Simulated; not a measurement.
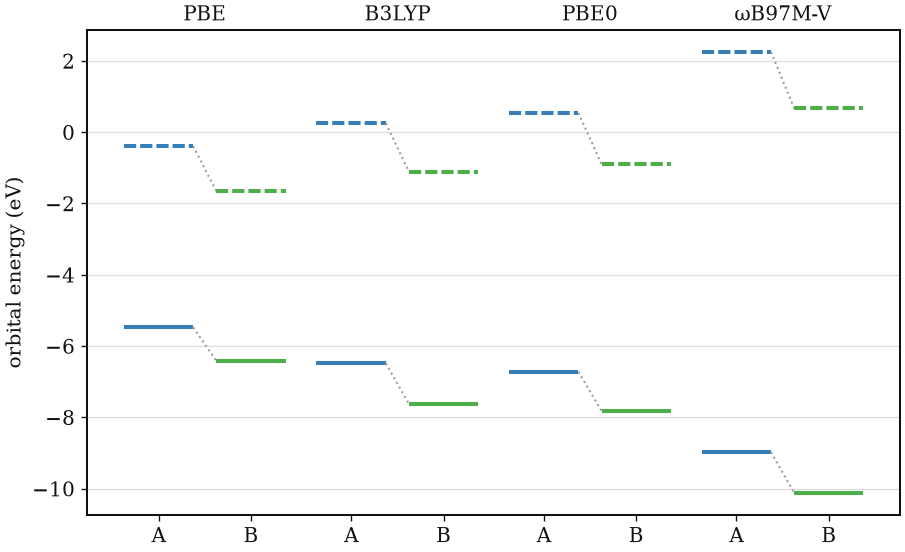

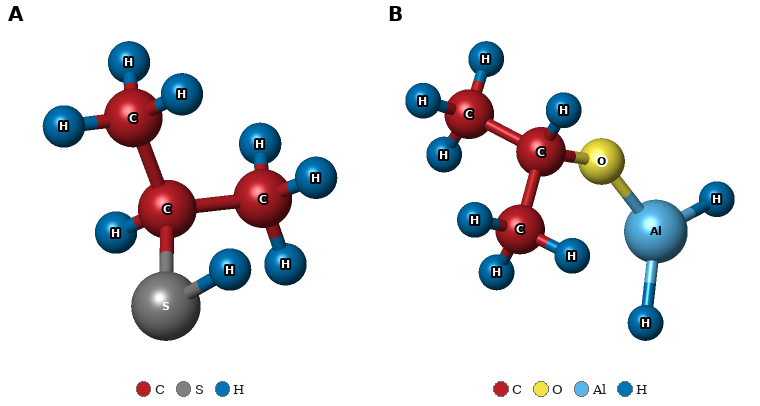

One change: A, C₃H₈S (SMILES CC(C)S), becomes B, C₃H₉AlO (SMILES CC(C)[O][AlH2]). SH on C is replaced by AlH₂O (bound through O). HOMO (solid) and LUMO (dashed) computed in def2-TZVPP at PBE0-D4/def2-TZVP geometries, both minima by their frequencies, gas phase. Empty levels above zero depend strongly on the basis.

What does the change do to HOMO and LUMO?

Answer. PBE: the HOMO falls by 0.94 eV, the LUMO falls by 1.26 eV, and the separation goes from 5.08 to 4.76 eV. B3LYP: the HOMO falls by 1.14 eV, the LUMO falls by 1.36 eV, and the separation goes from 6.74 to 6.51 eV. PBE0: the HOMO falls by 1.10 eV, the LUMO falls by 1.44 eV, and the separation goes from 7.26 to 6.93 eV. ωB97M-V: the HOMO falls by 1.14 eV, the LUMO falls by 1.58 eV, and the separation goes from 11.22 to 10.79 eV.

Do the functionals agree on the effect?

Answer. They agree on the direction for both levels; the HOMO shift lies between −1.14 and −0.94 eV and the LUMO shift between −1.58 and −1.26 eV, while the separations themselves differ by up to 6.1 eV between functionals.

Known limits of this run: one conformer of each flexible molecule.
